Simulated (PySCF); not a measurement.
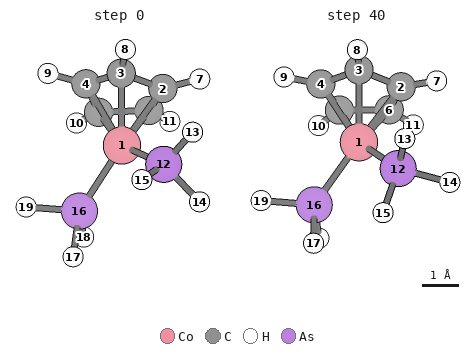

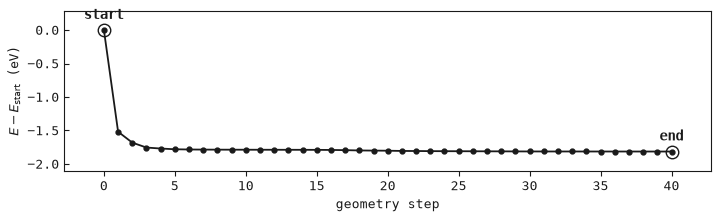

First and last geometry of a relaxation of C$_{5}$H$_{11}$As$_{2}$Co, with the history of the run. Style: ball-and-stick. Shown from a free direction.

The start comes from GFN2-xTB. Its atoms were then displaced at random by about 0.03 Å.

Theory: PBE0-D3(BJ)/def2-SVP geometry optimisation, gas phase in PySCF 2.14.0, density-fitted response routines. 

Q: Read the history and describe the run.

A: It converged. After 40 geometry steps the energy has fallen by 1.815 eV. The atom that moves furthest after the best rigid fit is an H atom (1.24 Å). Largest moves by element: H 1.24 Å, As 0.31 Å, C 0.20 Å, Co 0.18 Å. Some distances before and after: As–As 3.659 → 3.265 Å, C–C 1.228 → 1.408 Å, As–H 1.376 → 1.525 Å, C–Co 2.227 → 2.095 Å. Bond angles that change, for instance: C–C–H 116.5° → 125.9°, Co–C–H 134.3° → 126.2°, C–C–H 118.4° → 125.7°. Among other motions, torsion angles change about As–Co by about 45°.

| step | E − E(0), eV |
| --- | --- |
| 0 | 0.0000 |
| 1 | -1.5190 |
| 2 | -1.6817 |
| 3 | -1.7551 |
| 4 | -1.7698 |
| 5 | -1.7807 |
| 6 | -1.7841 |
| 7 | -1.7857 |
| 8 | -1.7866 |
| 9 | -1.7872 |
| 10 | -1.7876 |
| 12 | -1.7884 |
| 13 | -1.7887 |
| 15 | -1.7896 |
| 16 | -1.7910 |
| 18 | -1.7985 |
| 19 | -1.8007 |
| 21 | -1.8059 |
| 23 | -1.8086 |
| 24 | -1.8094 |
| 26 | -1.8107 |
| 27 | -1.8114 |
| 29 | -1.8128 |
| 31 | -1.8137 |
| 32 | -1.8139 |
| 34 | -1.8141 |
| 35 | -1.8142 |
| 37 | -1.8144 |
| 38 | -1.8146 |
| 40 | -1.8146 |

Timing: the PBE0-D3(BJ)/def2-SVP geometry optimisation behind this (19 atoms in its input) took 8.5 min of wall time on 2 threads of AMD EPYC 9R45, with a peak memory of 1.5 GiB. The host was shared with other jobs.
